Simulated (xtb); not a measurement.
# GFN2-xTB run of Si2AsH7O (SMILES O[SiH2][AsH][SiH3])

What is the vertical singlet–triplet gap of Si2AsH7O at GFN2-xTB? 

Program for the calculation: xtb 6.7.1.

10 further runs of the same task are left out: 10 set aside as unsound or not needed.

## Step 1: Starting point

Si2AsH7O: 11 atoms, total charge 0, spin state singlet. SMILES: `O[SiH2][AsH][SiH3]`. The shape comes from GFN2-xTB, which is rough for such elements, and wasn't checked as a minimum. This is one conformer, not always the lowest.

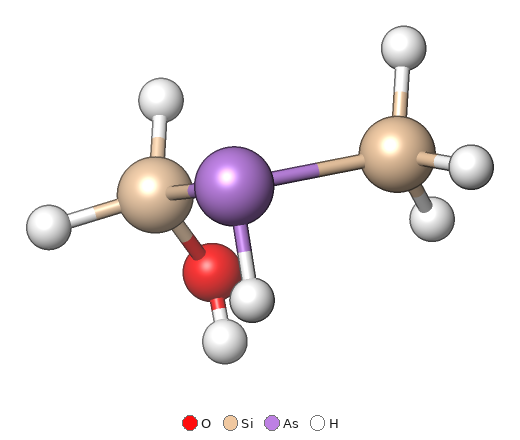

Viewed from a chosen angle; oxygen red, silicon light orange, arsenic purple, hydrogen white.

## Step 2: Energy and forces at GFN2-xTB

Contents of input.inp:

```
$chrg 0
$spin 0
$end
```

Contents of coord:

```
$coord
     -1.775189824212      2.873612031412      1.831409176420  o
      1.214356904946      2.116814513022      1.936515743472  si
      1.960364087164     -2.097274744893      0.872732216136  as
     -0.266338000005     -2.083744305841     -2.908723142808  si
     -3.013980887949      1.949120216723      2.754238032120  h
      2.168271755396      2.660620999906      4.492427018812  h
      2.246638697784      3.924507626578      0.123229040587  h
     -0.319703865764     -2.995877311675      2.356866422633  h
     -2.788045232489     -0.922809958439     -2.820378446481  h
      1.205777548340     -0.734574339165     -4.836546146106  h
     -0.632151183210     -4.690375830366     -3.801751017522  h
$end
```

Command:

```bash
$ xtb coord --gfn 2 --grad --input input.inp > xtb.out 2> xtb.err
```

Log:

```text
* xtb version 6.7.1
[...]
          :  # basis functions                  41          :
[...]
          :  # electrons                        26          :
[...]
          :  Hamiltonian                  GFN2-xTB          :
[...]
          :  net charge                          0          :
          :  unpaired electrons                  0          :
[...]
   *** convergence criteria satisfied after 13 iterations ***
[...]
         ::                     SUMMARY                     ::
         :::::::::::::::::::::::::::::::::::::::::::::::::::::
         :: total energy             -13.515345233266 Eh    ::
         :: gradient norm              0.000864466752 Eh/a0 ::
         :: HOMO-LUMO gap              4.485253826132 eV    ::
         ::.................................................::
         :: SCC energy               -13.604389188797 Eh    ::
         :: -> isotropic ES            0.045241341280 Eh    ::
         :: -> anisotropic ES          0.002819394003 Eh    ::
         :: -> anisotropic XC          0.003666865074 Eh    ::
         :: -> dispersion             -0.008568301266 Eh    ::
         :: repulsion energy           0.089043955531 Eh    ::
         :: add. restraining           0.000000000000 Eh    ::
         :: total charge              -0.000000000000 e     ::
         :::::::::::::::::::::::::::::::::::::::::::::::::::::
[...]
        13        2.0000           -0.3588721              -9.7654 (HOMO)
        14                         -0.1940421              -5.2802 (LUMO)
[...]
     #   Z          covCN         q      C6AA      α(0)
     1   8 o        1.576    -0.490    22.733     6.434
     2  14 si       3.535     0.491    99.642    19.250
     3  33 as       2.821    -0.092   217.048    27.003
     4  14 si       3.679     0.425    99.172    19.080
     5   1 h        0.809     0.293     0.741     1.352
     6   1 h        0.916    -0.105     5.745     3.749
     7   1 h        0.919    -0.102     5.619     3.707
     8   1 h        0.970    -0.075     4.754     3.407
     9   1 h        0.917    -0.107     5.824     3.775
    10   1 h        0.917    -0.123     6.456     3.974
    11   1 h        0.916    -0.114     6.087     3.859
[...]
     #   Z sym  total        # sym  WBO       # sym  WBO       # sym  WBO
 ---------------------------------------------------------------------------
     1   8 o    2.162 --     2 si   1.170     5 h    0.894
     2  14 si   3.866 --     1 o    1.170     3 as   0.909     7 h    0.861
                             6 h    0.856
     3  33 as   3.219 --     4 si   1.008     8 h    0.965     2 si   0.909
     4  14 si   3.669 --     3 as   1.008     9 h    0.869    11 h    0.868
                            10 h    0.868
     5   1 h    0.914 --     1 o    0.894
     6   1 h    0.988 --     2 si   0.856
     7   1 h    0.990 --     2 si   0.861
     8   1 h    0.994 --     3 as   0.965
     9   1 h    0.989 --     4 si   0.869
    10   1 h    0.985 --     4 si   0.868
    11   1 h    0.986 --     4 si   0.868
[...]
molecular dipole:
                 x           y           z       tot (Debye)
 q only:        0.080      -0.217       0.216
   full:       -0.350      -0.039       0.349       1.260
molecular quadrupole (traceless):
[...]
          | TOTAL ENERGY              -13.515345233266 Eh   |
          | GRADIENT NORM               0.000864466752 Eh/α |
          | HOMO-LUMO GAP               4.485253826132 eV   |
           -------------------------------------------------
[...]
```

Standard error:

```text
normal termination of xtb
```

Run time: 0.05 s. Hardware: 1 thread of Intel Xeon Platinum 8259CL at 2.50GHz (Skylake/Cascade Lake), shared host.

## Step 3: The triplet, same level

Contents of .CHRG:

```
0
```

Contents of .UHF:

```
2
```

Contents of coord:

```
$coord angs
    -0.9393900     1.5206500     0.9691400  O
     0.6426100     1.1201700     1.0247600  Si
     1.0373800    -1.1098300     0.4618300  As
    -0.1409400    -1.1026700    -1.5392300  Si
    -1.5949300     1.0314300     1.4574800  H
     1.1474000     1.4079400     2.3772900  H
     1.1888700     2.0767600     0.0652100  H
    -0.1691800    -1.5853500     1.2472000  H
    -1.4753700    -0.4883300    -1.4924800  H
     0.6380700    -0.3887200    -2.5593900  H
    -0.3345200    -2.4820400    -2.0118000  H
$end
```

Command:

```bash
$ xtb coord --grad --gfn 2 > coord.out
```

Log:

```text
* xtb version 6.7.1
[...]
          :  # basis functions                  41          :
[...]
          :  # electrons                        26          :
[...]
          :  Hamiltonian                  GFN2-xTB          :
[...]
          :  net charge                          0          :
          :  unpaired electrons                  2          :
[...]
   *** convergence criteria satisfied after 20 iterations ***
[...]
         ::                     SUMMARY                     ::
         :::::::::::::::::::::::::::::::::::::::::::::::::::::
         :: total energy             -13.345533881556 Eh    ::
         :: gradient norm              0.073721924590 Eh/a0 ::
         :: HOMO-LUMO gap              0.351804011501 eV    ::
         ::.................................................::
         :: SCC energy               -13.434577837090 Eh    ::
         :: -> isotropic ES            0.043131839664 Eh    ::
         :: -> anisotropic ES          0.004005423576 Eh    ::
         :: -> anisotropic XC         -0.000150432676 Eh    ::
         :: -> dispersion             -0.008460983011 Eh    ::
         :: repulsion energy           0.089043955534 Eh    ::
         :: add. restraining           0.000000000000 Eh    ::
         :: total charge               0.000000000000 e     ::
         :::::::::::::::::::::::::::::::::::::::::::::::::::::
[...]
        14        0.9988           -0.1935730              -5.2674 (HOMO)
        15        0.0011           -0.1806445              -4.9156 (LUMO)
[...]
     #   Z          covCN         q      C6AA      α(0)
     1   8 O        1.576    -0.483    22.582     6.412
     2  14 Si       3.535     0.456   100.514    19.334
     3  33 As       2.821    -0.055   215.956    26.935
     4  14 Si       3.679     0.378   100.350    19.193
     5   1 H        0.809     0.292     0.744     1.354
     6   1 H        0.916    -0.097     5.472     3.659
     7   1 H        0.919    -0.077     4.811     3.430
     8   1 H        0.970    -0.097     5.453     3.649
     9   1 H        0.917    -0.094     5.372     3.625
    10   1 H        0.917    -0.107     5.820     3.773
    11   1 H        0.916    -0.116     6.167     3.884
[...]
     #   Z sym  total        # sym  WBO       # sym  WBO       # sym  WBO
 ---------------------------------------------------------------------------
     1   8 O    2.177 --     2 Si   1.167     5 H    0.895
     2  14 Si   3.998 --     1 O    1.167     3 As   0.937     6 H    0.839
                             7 H    0.818     4 Si   0.176
     3  33 As   3.157 --     2 Si   0.937     4 Si   0.922     8 H    0.907
     4  14 Si   3.702 --     3 As   0.922    11 H    0.863     9 H    0.846
                            10 H    0.826     2 Si   0.176
     5   1 H    0.914 --     1 O    0.895
     6   1 H    0.989 --     2 Si   0.839
     7   1 H    0.992 --     2 Si   0.818
     8   1 H    0.984 --     3 As   0.907
     9   1 H    0.990 --     4 Si   0.846
    10   1 H    0.988 --     4 Si   0.826
    11   1 H    0.985 --     4 Si   0.863
[...]
molecular dipole:
                 x           y           z       tot (Debye)
 q only:        0.177      -0.082       0.206
   full:       -0.092       0.085       0.359       0.966
molecular quadrupole (traceless):
[...]
          | TOTAL ENERGY              -13.345533881556 Eh   |
          | GRADIENT NORM               0.073721924590 Eh/α |
          | HOMO-LUMO GAP               0.351804011501 eV   |
           -------------------------------------------------
[...]
```

Standard error:

```text
normal termination of xtb
```

Run time: 0.055 s. Hardware: 1 thread of Intel Xeon Platinum 8259CL at 2.50GHz (Skylake/Cascade Lake), shared host.

## Step 4: Results

Level: GFN2-xTB.

| quantity | value |
| --- | --- |
| singlet: total energy | -13.51535 Eh |
| singlet: dipole moment | 1.26 D |
| singlet: HOMO energy | -9.77 eV |
| singlet: LUMO energy | -5.28 eV |
| singlet: HOMO–LUMO gap | 4.49 eV |
| singlet: dispersion energy | -22.50 kJ/mol |
| singlet: largest force on an atom | 0.032 eV/Å |
| singlet: mean polarisability (D4 model) | 95.6 bohr³ |
| triplet: total energy | -13.34553 Eh |
| triplet: dipole moment | 0.97 D |
| triplet: HOMO energy (partly filled) | -5.27 eV |
| triplet: LUMO energy | -4.92 eV |
| triplet: dispersion energy | -22.21 kJ/mol |
| triplet: largest force on an atom | 2.205 eV/Å |
| triplet: mean polarisability (D4 model) | 95.2 bohr³ |
| vertical energy of the triplet above the singlet | 4.621 eV |

In words: The method runs without spin polarisation, so open shells lack the exchange term that lowers high spin: such gaps come out too high and can have the wrong sign. At this shape the triplet lies 4.62 eV (107 kcal/mol) above the singlet. Mulliken charges (singlet) run from -0.49 on O1 to +0.49 on Si2. Mulliken charges (triplet) run from -0.48 on O1 to +0.46 on Si2.
